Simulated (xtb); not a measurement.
**Frequency calculation, with input and output: CH4O2Si**

The run: frequency calculation of CH4O2Si, SMILES C1O[SiH2]O1. Method and program: GFN2-xTB (xtb 6.7.1).

The geometry was optimised with GFN2-xTB.

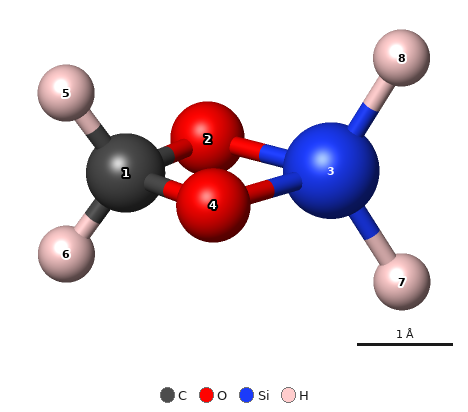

**Figure 1.** The input geometry (ball-and-stick view, seen at a tilt; atoms are numbered from 1 in the order of the input). Bond lengths as drawn: C–H 1.09 Å, C–O 1.40 Å, H–Si 1.45 Å and O–Si 1.67 Å.

The input (mol.coord):
```
$coord
     -0.331268989647      1.890009583544     -0.604542284529  c
     -1.417634744172      0.542445884074      1.395695023865  o
      0.342342784737     -1.953353203242      0.624762354063  si
      1.310940807175      0.065497907480     -1.590242328395  o
     -1.752380829888      2.454017242700     -1.993339808039  h
      0.701107289497      3.545201798843      0.074436312049  h
      2.278386096678     -2.513241259446      2.483648148334  h
     -1.131511311642     -4.030521262169     -0.390398520086  h
$end
```

File input.inp:
```
$chrg 0
$spin 0
$hess
   sccacc=0.005
$end
```

Machine: 1 thread of Intel Xeon @ 2.50GHz (Skylake/Cascade Lake), 189 GiB of memory available, shared host.

Run as:
```bash
xtb --input input.inp --hess --parallel 1 -- mol.coord > run.log 2> xtb.err
```

The program's output:
```
* xtb version 6.7.1
   ID    Z sym.   atoms
    1    6 c      1
    2    8 o      2, 4
    3   14 si     3
    4    1 h      5-8

           -------------------------------------------------
          |                Calculation Setup                |
           -------------------------------------------------

          program call               : xtb --input input.inp --hess --parallel 1 -- mol.coord
          coordinate file            : mol.coord
          omp threads                :                     1

           -------------------------------------------------
          |                 G F N 2 - x T B                 |
           -------------------------------------------------

      * Hamiltonian:
        H0-scaling (s, p, d)           1.850000    2.230000    2.230000
        zeta-weighting                 0.500000
      * Dispersion:
        s8                             2.700000
        a1                             0.520000
        a2                             5.000000
        s9                             5.000000
      * Repulsion:
        kExp                           1.500000    1.000000
        rExp                           1.000000
      * Coulomb:
        alpha                          2.000000
        third order                    shell-resolved
        anisotropic                    true
        a3                             3.000000
        a5                             4.000000
        cn-shift                       1.200000
        cn-exp                         4.000000
        max-rad                        5.000000

          ...................................................
          :                      SETUP                      :
          :.................................................:
          :  # basis functions                  26          :
          :  # atomic orbitals                  25          :
          :  # shells                           13          :
          :  # electrons                        24          :
          :  max. iterations                   250          :
          :  Hamiltonian                  GFN2-xTB          :
          :  restarted?                      false          :
          :  GBSA solvation                  false          :
          :  PC potential                    false          :
          :  electronic temp.          300.0000000     K    :
          :  accuracy                    1.0000000          :
          :  -> integral cutoff          0.2500000E+02      :
          :  -> integral neglect         0.1000000E-07      :
          :  -> SCF convergence          0.1000000E-05 Eh   :
          :  -> wf. convergence          0.1000000E-03 e    :
          :  Broyden damping             0.4000000          :
          :  net charge                          0          :
          :  unpaired electrons                  0          :
          ...................................................

 iter      E             dE          RMSdq      gap      omega  full diag
   1    -14.0870553 -0.140871E+02  0.958E+00    6.64       0.0  T
   2    -14.1933421 -0.106287E+00  0.472E+00    5.08       1.0  T
   3    -14.1947363 -0.139418E-02  0.290E+00    5.58       1.0  T
   4    -14.1976992 -0.296294E-02  0.926E-01    5.12       1.0  T
   5    -14.1977295 -0.302442E-04  0.736E-01    5.52       1.0  T
   6    -14.1996557 -0.192627E-02  0.171E-01    5.36       1.0  T
   7    -14.1996968 -0.410631E-04  0.506E-02    5.31       1.0  T
   8    -14.1997090 -0.121889E-04  0.182E-02    5.33       1.9  T
   9    -14.1997094 -0.403902E-06  0.107E-02    5.32       3.3  T
  10    -14.1997097 -0.293895E-06  0.641E-03    5.32       5.5  T
  11    -14.1997099 -0.221968E-06  0.275E-04    5.32     128.3  T
  12    -14.1997099  0.675904E-10  0.221E-04    5.32     160.2  T

   *** convergence criteria satisfied after 12 iterations ***

         #    Occupation            Energy/Eh            Energy/eV
      -------------------------------------------------------------
         1        2.0000           -0.8110873             -22.0708
       ...           ...                  ...                  ...
         6        2.0000           -0.5725199             -15.5791
         7        2.0000           -0.5575735             -15.1723
         8        2.0000           -0.4736977             -12.8900
         9        2.0000           -0.4735812             -12.8868
        10        2.0000           -0.4687172             -12.7544
        11        2.0000           -0.4575885             -12.4516
        12        2.0000           -0.4203350             -11.4379 (HOMO)
        13                         -0.2247880              -6.1168 (LUMO)
        14                         -0.1904310              -5.1819
        15                         -0.0947492              -2.5783
        16                         -0.0611612              -1.6643
        17                         -0.0197550              -0.5376
       ...                                ...                  ...
        25                          0.7338454              19.9690
      -------------------------------------------------------------
                  HL-Gap            0.1955470 Eh            5.3211 eV
             Fermi-level           -0.3225615 Eh           -8.7773 eV

 SCC (total)                   0 d,  0 h,  0 min,  0.022 sec
 SCC setup                      ...        0 min,  0.003 sec ( 13.828%)
 Dispersion                     ...        0 min,  0.000 sec (  0.401%)
 classical contributions        ...        0 min,  0.000 sec (  0.151%)
 integral evaluation            ...        0 min,  0.001 sec (  6.706%)
 iterations                     ...        0 min,  0.012 sec ( 52.391%)
 molecular gradient             ...        0 min,  0.006 sec ( 25.234%)
 printout                       ...        0 min,  0.000 sec (  1.064%)

         :::::::::::::::::::::::::::::::::::::::::::::::::::::
         ::                     SUMMARY                     ::
         :::::::::::::::::::::::::::::::::::::::::::::::::::::
         :: total energy             -14.110122517603 Eh    ::
         :: gradient norm              0.000041526978 Eh/a0 ::
         :: HOMO-LUMO gap              5.321104538613 eV    ::
         ::.................................................::
         :: SCC energy               -14.199709404691 Eh    ::
         :: -> isotropic ES            0.068365821345 Eh    ::
         :: -> anisotropic ES         -0.004010815468 Eh    ::
         :: -> anisotropic XC         -0.006648041455 Eh    ::
         :: -> dispersion             -0.003791385089 Eh    ::
         :: repulsion energy           0.089586887087 Eh    ::
         :: add. restraining           0.000000000000 Eh    ::
         :: total charge              -0.000000000000 e     ::
         :::::::::::::::::::::::::::::::::::::::::::::::::::::

           -------------------------------------------------
          |                Numerical Hessian                |
           -------------------------------------------------
step length          :   0.00500
SCC accuracy         :   0.00500
Hessian scale factor :   1.00000
frozen atoms in %    :   0.00000    0
RMS gradient         :   0.00004
estimated CPU  time      0.01 min

writing file <hessian>.

 projected vibrational frequencies (cm⁻¹)
eigval :       -0.00    -0.00    -0.00    -0.00     0.00     0.00
eigval :      264.80   451.35   604.78   612.46   658.84   727.82
eigval :      801.54   927.88  1043.56  1083.72  1094.02  1138.29
eigval :     1287.20  1507.30  2353.82  2379.08  2931.78  2960.92
           -------------------------------------------------
          |                Property Printout                |
           -------------------------------------------------

    * Orbital Energies and Occupations

         #    Occupation            Energy/Eh            Energy/eV
      -------------------------------------------------------------
         1        2.0000           -0.8110869             -22.0708
         2        2.0000           -0.6931586             -18.8618
         3        2.0000           -0.6676018             -18.1664
         4        2.0000           -0.6100223             -16.5996
         5        2.0000           -0.5752441             -15.6532
         6        2.0000           -0.5725205             -15.5791
         7        2.0000           -0.5575739             -15.1724
         8        2.0000           -0.4736976             -12.8900
         9        2.0000           -0.4735822             -12.8868
        10        2.0000           -0.4687163             -12.7544
        11        2.0000           -0.4575891             -12.4516
        12        2.0000           -0.4203353             -11.4379 (HOMO)
        13                         -0.2247861              -6.1167 (LUMO)
        14                         -0.1904292              -5.1818
        15                         -0.0947475              -2.5782
        16                         -0.0611603              -1.6643
        17                         -0.0197542              -0.5375
        18                          0.0754442               2.0529
        19                          0.1251714               3.4061
        20                          0.1586352               4.3167
        21                          0.2008485               5.4654
        22                          0.4731409              12.8748
        23                          0.5453235              14.8390
       ...                                ...                  ...
        25                          0.7338469              19.9690
      -------------------------------------------------------------
                  HL-Gap            0.1955493 Eh            5.3212 eV
             Fermi-level           -0.3225607 Eh           -8.7773 eV

     #   Z          covCN         q      C6AA      α(0)
     1   6 c        4.294     0.230    16.957     5.848
     2   8 o        1.621    -0.415    21.164     6.209
     3  14 si       4.124     0.635    93.467    18.486
     4   8 o        1.621    -0.415    21.164     6.209
     5   1 h        0.924     0.026     2.645     2.543
     6   1 h        0.924     0.026     2.645     2.543
     7   1 h        0.921    -0.043     3.931     3.101
     8   1 h        0.921    -0.043     3.931     3.101

 Mol. C6AA /au·bohr⁶  :        890.656511
 Mol. C8AA /au·bohr⁸  :      28253.175875
 Mol. α(0) /au        :         48.040885

Wiberg/Mayer (AO) data.
largest (>0.10) Wiberg bond orders for each atom

 ---------------------------------------------------------------------------
     #   Z sym  total        # sym  WBO       # sym  WBO       # sym  WBO
 ---------------------------------------------------------------------------
     1   6 c    3.927 --     2 o    1.008     4 o    1.008     6 h    0.972
                             5 h    0.972
     2   8 o    2.159 --     3 si   1.014     1 c    1.008
     3  14 si   3.786 --     4 o    1.014     2 o    1.014     7 h    0.883
                             8 h    0.883
     4   8 o    2.159 --     3 si   1.014     1 c    1.008
     5   1 h    0.999 --     1 c    0.972
     6   1 h    0.999 --     1 c    0.972
     7   1 h    0.998 --     3 si   0.883
     8   1 h    0.998 --     3 si   0.883
 ---------------------------------------------------------------------------

Topologies differ in total number of bonds
Writing topology from bond orders to xtbtopo.mol

molecular dipole:
                 x           y           z       tot (Debye)
 q only:        0.109      -0.619       0.198
   full:        0.041      -0.234       0.075       0.634
molecular quadrupole (traceless):
                xx          xy          yy          xz          yz          zz
 q only:       -2.101      -0.423       4.293       2.546      -1.841      -2.193
  q+dip:       -0.898       0.952       2.768       5.003      -0.616      -1.869
   full:       -1.931      -0.089       4.194       3.376      -1.647      -2.263

           -------------------------------------------------
          |               Frequency Printout                |
Molecule has the following symmetry elements: (C2) 2*(sigma)
It seems to be the C2v point group
           -------------------------------------------------
 projected vibrational frequencies (cm⁻¹)
eigval :       -0.00    -0.00    -0.00    -0.00     0.00     0.00
eigval :      264.80   451.35   604.78   612.46   658.84   727.82
eigval :      801.54   927.88  1043.56  1083.72  1094.02  1138.29
eigval :     1287.20  1507.30  2353.82  2379.08  2931.78  2960.92
 reduced masses (amu)
   1: 19.28   2: 14.46   3: 15.56   4: 19.23   5: 21.93   6: 12.64   7:  9.72   8:  2.11
   9: 18.38  10:  6.47  11:  5.09  12: 17.36  13:  3.05  14: 17.83  15: 12.84  16:  5.22
  17: 13.05  18:  1.60  19:  3.45  20:  1.87  21:  2.28  22:  1.50  23:  2.03  24:  1.42
 IR intensities (km·mol⁻¹)
   1:  0.14   2:  0.05   3:  0.04   4:  0.00   5:  0.11   6:  0.10   7: 25.72   8:  0.00
   9: 42.16  10:141.53  11:161.36  12: 88.85  13:226.06  14:149.95  15:131.36  16: 22.13
  17: 86.33  18:  0.00  19: 29.92  20:  3.64  21:412.08  22:117.78  23: 59.06  24: 70.99
 Raman intensities (Ä⁴*amu⁻¹)
   1:  0.00   2:  0.00   3:  0.00   4:  0.00   5:  0.00   6:  0.00   7:  0.00   8:  0.00
   9:  0.00  10:  0.00  11:  0.00  12:  0.00  13:  0.00  14:  0.00  15:  0.00  16:  0.00
  17:  0.00  18:  0.00  19:  0.00  20:  0.00  21:  0.00  22:  0.00  23:  0.00  24:  0.00
 output can be read by thermo (or use thermo option).
 writing <g98.out> molden fake output.
 recommended (thermochemical) frequency scaling factor: 1.0
           -------------------------------------------------
          |             Thermodynamic Functions             |
           -------------------------------------------------

c2v symmetry found (for desy threshold:  0.10E+00) used in thermo

          ...................................................
          :                      SETUP                      :
          :.................................................:
          :  # frequencies                          18      :
          :  # imaginary freq.                       0      :
          :  linear?                             false      :
          :  only rotor calc.                    false      :
          :  symmetry                              c2v      :
          :  rotational number                       2      :
          :  scaling factor                  1.0000000      :
          :  rotor cutoff                   50.0000000 cm⁻¹ :
          :  imag. cutoff                  -20.0000000 cm⁻¹ :
          :.................................................:

    mode    ω/cm⁻¹     T·S(HO)/kcal·mol⁻¹    T·S(FR)/kcal·mol⁻¹   T·S(vib)
   ------------------------------------------------------------------------
       1    264.80    -0.48596 ( 99.87%)    -0.56245 (  0.13%)    -0.48606
   ------------------------------------------------------------------------

   temp. (K)  partition function   enthalpy   heat capacity  entropy
                                   cal/mol     cal/K/mol   cal/K/mol   J/K/mol
 298.15  VIB   1.98                  953.587      9.314      4.560
         ROT  0.193E+05              888.752      2.981     22.596
         INT  0.384E+05             1842.339     12.295     27.156
         TR   0.643E+27             1481.254      4.968     38.887
         TOT                        3323.5930    17.2628    66.0433   276.3254

       T/K    H(0)-H(T)+PV         H(T)/Eh          T*S/Eh         G(T)/Eh
   ------------------------------------------------------------------------
    298.15    0.529648E-02    0.573051E-01    0.313793E-01    0.259258E-01
   ------------------------------------------------------------------------

         :::::::::::::::::::::::::::::::::::::::::::::::::::::
         ::                  THERMODYNAMIC                  ::
         :::::::::::::::::::::::::::::::::::::::::::::::::::::
         :: total free energy         -14.084196753726 Eh   ::
         ::.................................................::
         :: total energy              -14.110122517812 Eh   ::
         :: zero point energy           0.052008607863 Eh   ::
         :: G(RRHO) w/o ZPVE           -0.026082843777 Eh   ::
         :: G(RRHO) contrib.            0.025925764086 Eh   ::
         :::::::::::::::::::::::::::::::::::::::::::::::::::::

           -------------------------------------------------
          | TOTAL ENERGY              -14.110122517812 Eh   |
          | TOTAL ENTHALPY            -14.052817427306 Eh   |
          | TOTAL FREE ENERGY         -14.084196753726 Eh   |
          | GRADIENT NORM               0.000040154371 Eh/α |
          | HOMO-LUMO GAP               5.321166134375 eV   |
           -------------------------------------------------

------------------------------------------------------------------------
------------------------------------------------------------------------
 total:
 *  cpu-time:     0 d,  0 h,  0 min,  0.484 sec
 * ratio c/w:     0.776 speedup
 SCF:
 *  cpu-time:     0 d,  0 h,  0 min,  0.011 sec
 * ratio c/w:     0.500 speedup
 analytical hessian:
 *  cpu-time:     0 d,  0 h,  0 min,  0.447 sec
 * ratio c/w:     0.801 speedup
```

File vibspectrum:
```
$vibrational spectrum
#  mode     symmetry     wave number   IR intensity    selection rules
#                         cm**(-1)      (km*mol⁻¹)        IR
     1                      -0.00         0.00000          -
     2                      -0.00         0.00000          -
     3                      -0.00         0.00000          -
     4                      -0.00         0.00000          -
     5                       0.00         0.00000          -
     6                       0.00         0.00000          -
     7        a            264.80        25.71536         YES
     8        a            451.35         0.00000         NO
     9        a            604.78        42.15637         YES
    10        a            612.46       141.53466         YES
    11        a            658.84       161.36416         YES
    12        a            727.82        88.85070         YES
    13        a            801.54       226.05709         YES
    14        a            927.88       149.95046         YES
    15        a           1043.56       131.36023         YES
    16        a           1083.72        22.12659         YES
    17        a           1094.02        86.32738         YES
    18        a           1138.29         0.00000         NO
    19        a           1287.20        29.92483         YES
    20        a           1507.30         3.64121         YES
    21        a           2353.82       412.08155         YES
    22        a           2379.08       117.78082         YES
    23        a           2931.78        59.06031         YES
    24        a           2960.92        70.98813         YES
$end
```

Standard error:
```
normal termination of xtb
```

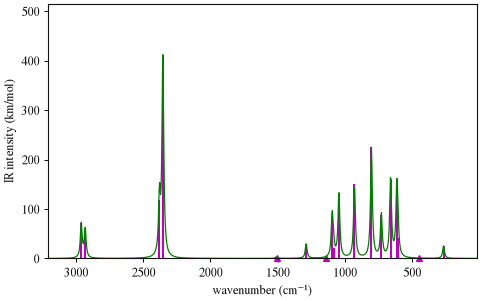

**Figure 2.** Harmonic infrared spectrum, unscaled: sticks (degenerate modes added up, dark ones marked on the axis) with a Lorentzian envelope of 16 cm⁻¹ full width, scaled to the tallest stick. 18 modes from 265 to 2961 cm⁻¹, none imaginary. The strongest line is at 2354 cm⁻¹ (412 km/mol).

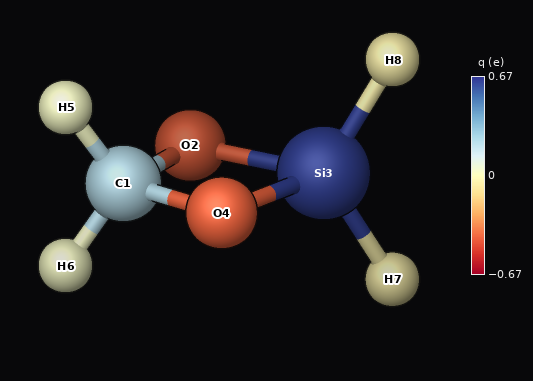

**Figure 3.** Mulliken charges, as the colour of each atom (ball-and-stick view, seen at a tilt; atoms are numbered from 1 in the order of the input). By element: C +0.23, O −0.42, Si +0.63 and H −0.04 to +0.03 e.

Key numbers:

```tsv
quantity	value
outcome	converged
electrons treated	24
total energy	−14.110123 hartree
dispersion energy	−0.003791 hartree
basis functions	26
HOMO	−11.44 eV
LUMO	−6.12 eV
zero-point energy	0.052009 hartree
dipole moment	0.63 D
wavenumbers, lowest and highest	265 and 2961 cm⁻¹
wall time	0.78 s
peak memory	0.07 GiB
```
